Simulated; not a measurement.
ThTl₃: single-point calculation

- system: ThTl₃ (4 atoms in the cell)
- method: DFT PBE, scalar-relativistic, plane waves, PAW, no spin polarisation

The structure was built on a prototype by a generator; it need not be a known phase. Figures and captions count atoms from 1; the log counts them from 0 in places.

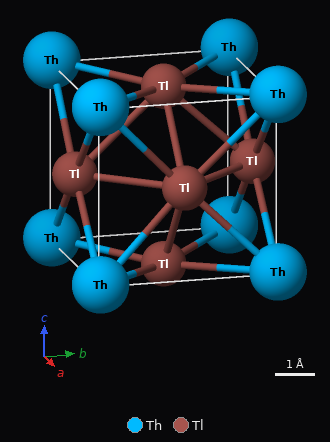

*The structure as given in the input (ball-and-stick view of the cell of the calculation, set on other vectors, seen slightly off an axis).*

The input:
```yaml
crystal:
  lattice:
    - [4.8403911975, 0.0, 0.0]
    - [0.0, 4.8403911975, 0.0]
    - [0.0, 0.0, 4.8403911975]
  atoms:
    - { symbol: Th, position: [0.0362964814, 0.0217778889, 0.0] }
    - { symbol: Tl, position: [-0.0592927283, 0.5054253289, 0.5] }
    - { symbol: Tl, position: [0.5090422148, 0.5054253289, 0.0] }
    - { symbol: Tl, position: [0.5090422148, -0.035575637, 0.5] }
basis:
  ecutwfc: 420
kpoints:
  mp_grid: { grid: [8, 8, 8] }
hamiltonian:
  xc: pbe
scf:
  occupations: { method: gaussian, width: 0.15 }
output:
  forces: true
  stress: true
  eigenvalues: true
  write_density: true
  write_potential: true
  elf: true
  volumetric_format: npy
```

Hardware: 4 threads of Intel Xeon @ 2.50GHz (Skylake/Cascade Lake), 12 GiB of memory available, shared host.

Run as:
```bash
dft run input.yaml --threads 4 --pin off --max-ram 10240MiB --backend cpu --events-out ev --progress --plain --runs-dir out
```

Log:
```
Engine: dft, x86_64-unknown-linux-gnu
Pseudopotentials: kind: paw
Pseudopotential: Th, paw, valence charge 12, recommended cutoff 420 eV (normal), Th.paw
Pseudopotential: Tl, paw, valence charge 13, recommended cutoff 420 eV (normal), Tl.paw
Functional definition: PBE
  parameter kappa = 0.804
  parameter beta = 0.06672455060314922
  exchange = pbe_x(kappa = kappa, mu = beta*pi^2/3)
  correlation = pbe_c(beta = beta)
Crystal: 4 atoms, lattice volume = 113.407 Å³
Basis set: ecut = 420 eV, 2205 PW (Γ), exchange–correlation on 72×72×72 points (8 copies of the dense FFT grid, shifted against one another)
Bands: 31, of which v1, the nominal top of the filled ones, is band 26 counted from 1 (25 counted from 0)
Symmetry: 2 space group operations
Space group: Pm (ITA 6), of the structure as read, at distance tolerance 4.8e-5 Å
k-points: 170 of 512 (time reversal used)
Non-local potential: Th, projectors of the file, l = 0: 3, l = 1: 2, l = 2: 2, l = 3: 3
Non-local potential: Tl, projectors of the file, l = 0: 2, l = 1: 2, l = 2: 2, l = 3: 1
PAW form: soft (Blöchl's): semilocal exchange-correlation on the pseudo side does not see the compensation charge
PAW one-centre angular grid: Th, 590 points (default); XC on 64 Gauss nodes
PAW one-centre angular grid: Tl, 590 points (default); XC on 64 Gauss nodes
Initial density: superposition of atomic densities (neutral atoms: chi_scale 0, normalization atom), corrected by the library's trained network
Initial wavefunctions: pseudopotential atomic-orbital guess
Functional: x = pbe(κ = 0.804, μ = 0.2195149727645171), c = pbe(β = 0.06672455060314922)
SCF iter   1: F=—  HF=-47566.528586 eV  |F-HF|=—  |Δ(HF+E_count)|=         —  Δρ=2.07e-3  dr2=3.75e-3  ethr=1.77e-3  ⟨swp⟩=4.9  Hψ=20901  notcnv=0
preconditioner: auto → Kerker (q_TF=auto, 2.388 Å⁻¹)  [metal: Δε(μ)=0.007 eV  Ē_g=11.356 eV  σ=0.150 eV  W_gap=0.03  n_scr=26 (ndim 8)  ℏωp=24.4 eV  f_vac=0.000  D(μ)=3.15/eV (n_scr^D=18)]
SCF iter   2: F=—  HF=-47566.528135 eV  |F-HF|=—  |Δ(HF+E_count)|=   4.51e-4  Δρ=1.25e-3  dr2=1.72e-3  ethr=7.34e-6  ⟨swp⟩=2.0  Hψ=10507  notcnv=0
SCF iter   3: F=—  HF=-47566.528467 eV  |F-HF|=—  |Δ(HF+E_count)|=   3.33e-4  Δρ=1.73e-4  dr2=7.44e-5  ethr=3.37e-6  ⟨swp⟩=2.0  Hψ=8307  notcnv=0
SCF iter   4: F=—  HF=-47566.528458 eV  |F-HF|=—  |Δ(HF+E_count)|=   9.57e-6  Δρ=6.72e-5  dr2=9.87e-6  ethr=1.46e-7  ⟨swp⟩=2.1  Hψ=7812  notcnv=0
SCF iter   5: F=—  HF=-47566.528458 eV  |F-HF|=—  |Δ(HF+E_count)|=   6.54e-8  Δρ=2.02e-5  dr2=6.03e-7  ethr=1.93e-8  ⟨swp⟩=2.0  Hψ=6364  notcnv=0
SCF iter   6: F=-47566.528458 eV  HF=-47566.528458 eV  |F-HF|=7.88e-9  |Δ(HF+E_count)|=   2.01e-7  Δρ=5.88e-6  dr2=7.53e-8  ethr=1.96e-10  ⟨swp⟩=11.8  Hψ=41539  notcnv=0
SCF 1 converged in 6 iterations: F = -47566.528458 eV  dr2 = 7.53e-8
  greatest PAW one-centre occupation: 0.978 electrons in one spin orbital (limit 2), on the Th atom at site 0 (counted from 0), in its partial waves of l = 0
```

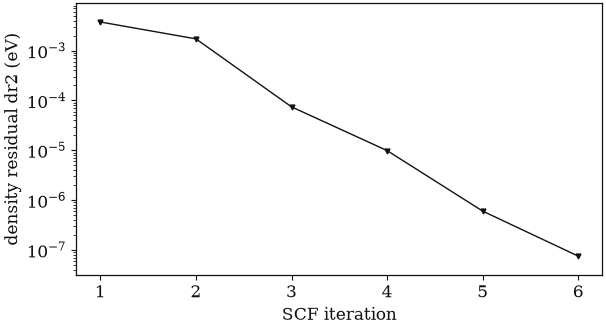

*Convergence of the self-consistent field: density residual dr2 against the SCF iteration.*

The residual falls at every step.

```
SCF converged after 6 iterations
Free energy (F): -47566.528458 eV
Harris-Foulkes:  -47566.528458 eV  (|F-HF|=7.88e-9)
Internal energy: -47566.493067 eV  (E = F + TS)
E sigma→0 (E₀):  -47566.510763 eV
Entropy (-TS):   -0.035391 eV (-8.848 meV/atom)
Fermi energy:    12.571702 eV
--- Per-component energies (eV) ---
  E_band       = 60.459993
  E_kinetic    = 1228.427269
  E_local      = -2917.985626  (includes V_loc(G=0)·N_el)
  E_nonlocal   = 1108.180254
  E_hartree    = 1058.113711
  E_xc         = -1079.623175
  E_vxc        = -603.013918  (∫ρ·V_xc dr)
  E_paw        = -42545.234165  (= ΣΔE_a)
  E_vpaw       = -871.372597  (= ΣTr[D̂ρ^β])
  E_aug_tail   = 0.000101  (compensation charges beyond the density's cutoff)
  E_ewald      = -4418.371436
  E_smearing   = -0.035391  (= −TS)
  E_closure    = 0.000000  (closes the sum)
  Σ components = -47566.528458   (vs F -47566.528458, Δ=0.00e0)
--- Forces (eV/Å), atoms counted from 1 ---
  atom   1  Th    -0.50570070    -0.25832743     0.00000000
  atom   2  Tl     0.85722117    -0.21639298     0.00000000
  atom   3  Tl    -0.12664699    -0.06020891     0.00000000
  atom   4  Tl    -0.22491278     0.53490096     0.00000000
  max |Σ_I F_I| component: 3.93e-5 eV/Å
--- Stress (GPa, compression-positive) ---
        1.339700      -0.732955       0.000000
       -0.732955       0.876608       0.000000
        0.000000       0.000000       0.357306
  P = ⅓ Tr σ = 0.8579 GPa (8.579 kbar)
--- Band table (eV; the first three rows and the last of 170) ---
  k-point 0: bands = ["-27.7275", "-5.5786", "-5.5739", "-5.5729", "0.5999", "0.6274", "0.6634", "0.6811", "0.8637", "0.8856", "1.1178", "1.1192", "1.1646", "1.3051", "1.3391", "1.5313", "1.5621", "1.5945", "1.5973", "2.8726", "8.2615", "8.3865", "11.3274", "11.3376", "11.3434", "13.3212", "13.3417", "13.3687", "14.0553", "14.4197", "14.4514"]
  k-point 1: bands = ["-27.7273", "-5.5946", "-5.5794", "-5.5743", "0.6093", "0.6440", "0.6941", "0.7095", "0.8756", "0.9081", "1.0888", "1.1486", "1.1781", "1.2848", "1.3371", "1.5102", "1.5307", "1.5534", "1.6075", "3.0097", "7.8600", "8.4211", "11.2651", "11.3230", "11.6158", "13.0470", "13.2342", "13.2904", "14.0489", "14.2955", "14.3077"]
  k-point 2: bands = ["-27.7268", "-5.6419", "-5.5832", "-5.5777", "0.6330", "0.6966", "0.7728", "0.7904", "0.9035", "0.9722", "1.0600", "1.1763", "1.2055", "1.2260", "1.3329", "1.4278", "1.4474", "1.4940", "1.6070", "3.4091", "6.9404", "8.5456", "11.2520", "11.2702", "12.0644", "12.4415", "13.1207", "13.1419", "14.0317", "14.2240", "14.2281"]
  k-point 169: bands = ["-27.7239", "-5.6477", "-5.6428", "-5.6414", "0.7147", "0.7357", "0.7868", "0.8559", "0.8876", "0.9826", "0.9831", "1.1198", "1.2117", "1.2166", "1.2284", "1.2402", "1.5107", "1.5116", "1.5860", "6.3206", "6.4464", "6.6147", "9.4461", "11.1496", "11.1938", "11.2245", "13.9304", "13.9607", "13.9779", "14.0485", "14.0515"]
```

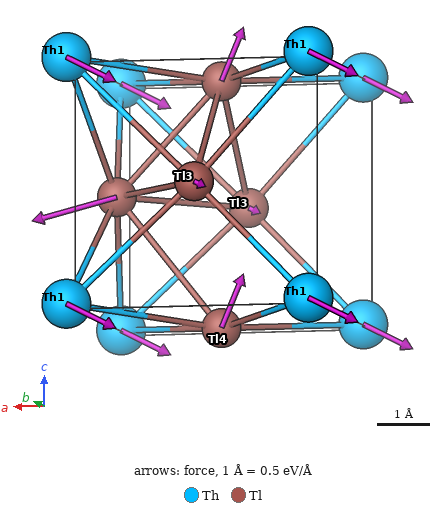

*Forces on the atoms as pink arrows (ball-and-stick view of the cell of the calculation, set on other vectors, seen at an oblique angle; atoms are numbered from 1 in the order of the input).*

The largest act on Tl2 (0.88 eV/Å); Tl4 (0.58 eV/Å); Th1 (0.57 eV/Å). The geometry is not a stationary point of this energy.

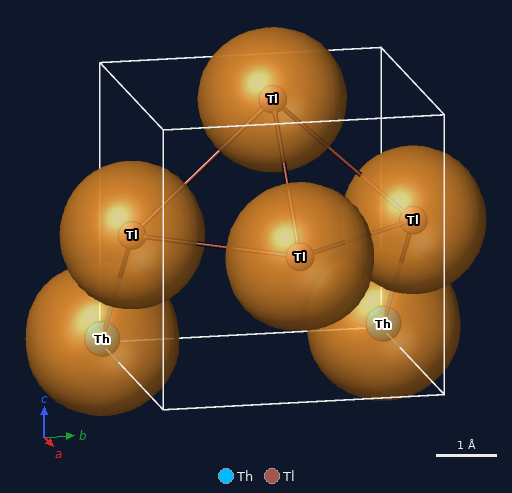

*Isosurface of the valence charge density (pseudo) at 0.3 e/Å³ (orange), seen slightly off an axis. Sticks mark near contacts. The outline is the cell set on symmetry axes.*

At this value the density breaks into separate islands; it holds about 75 % of the electrons treated as valence (semicore included). It is pinched off along the Tl–Tl (3.05 Å), Th–Tl (3.27 Å), Tl–Tl (3.20 Å) and Tl–Tl (3.29 Å) contacts. On the grid the lowest density along these lines, outside the cores, is 0.22 e/Å³ (Tl–Tl, 3.05 Å), 0.2 e/Å³ (Th–Tl, 3.27 Å), 0.18 e/Å³ (Tl–Tl, 3.20 Å) and 0.16 e/Å³ (Tl–Tl, 3.29 Å). The fields are those of the smooth PAW valence density.

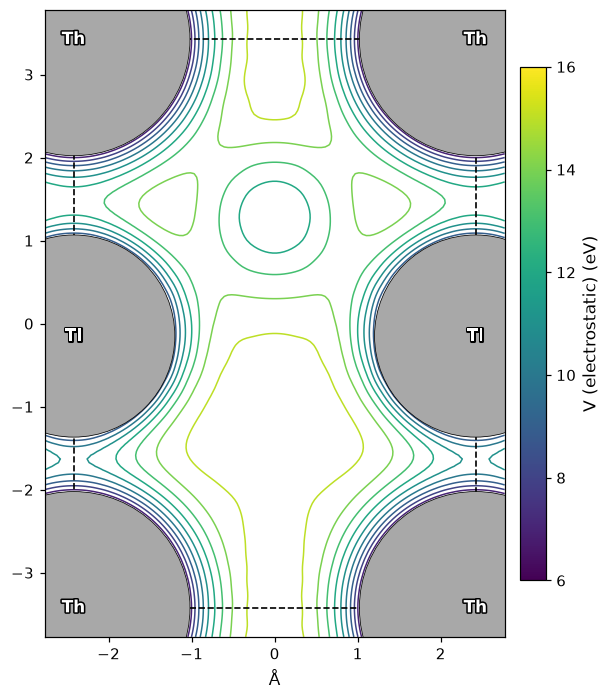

*Electrostatic potential energy of an electron on the (101̄) plane of the conventional cell. Grey discs, where drawn, cover atomic cores.*

Atoms in the plane: Th and Tl. Outside the cores the potential energy rises away from the atoms and is highest about 2.2 Å from the nearest atoms; outside the discs it spans about 9 eV, and its zero is arbitrary.

Results in brief:

```csv
quantity,value
outcome,converged
space group (tolerance 0.01 Å),Pm (6)
electrons treated,51
free energy,−47566.5285 eV
Fermi energy,12.572 eV
gap on the k-point mesh,none (metallic)
pressure,0.86 GPa
largest force (length of the vector),0.884 eV/Å
wall time,19 s (CPU time 70 s)
peak memory,0.78 GiB
```

Spin–orbit coupling is left out, which matters for Th and Tl.
